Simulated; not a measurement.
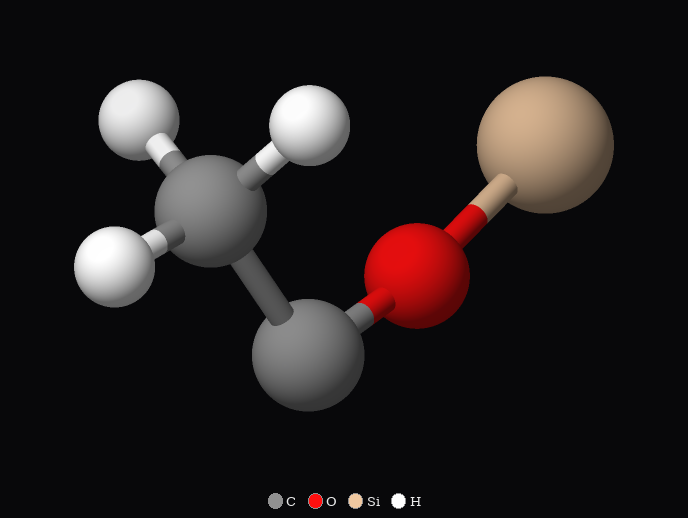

The species has charge −1 and is a spin singlet. The computed structure is the end point of a PBE0-D4/def2-TZVPD optimisation. No frequency run is at hand to confirm it as a minimum. Properties computed with RKS PBE0-D4/def2-TZVPPD.

Computed properties:

The species is C₂H₃OSi⁻.
- dispersion correction: −13.3 kJ/mol

Timing: the PBE0-D4/def2-TZVPPD run behind this (7 atoms in its input) took 5.5 s of wall time on 2 threads of Arm Neoverse V1. The host was shared, so the time is rough. The program was a development build.
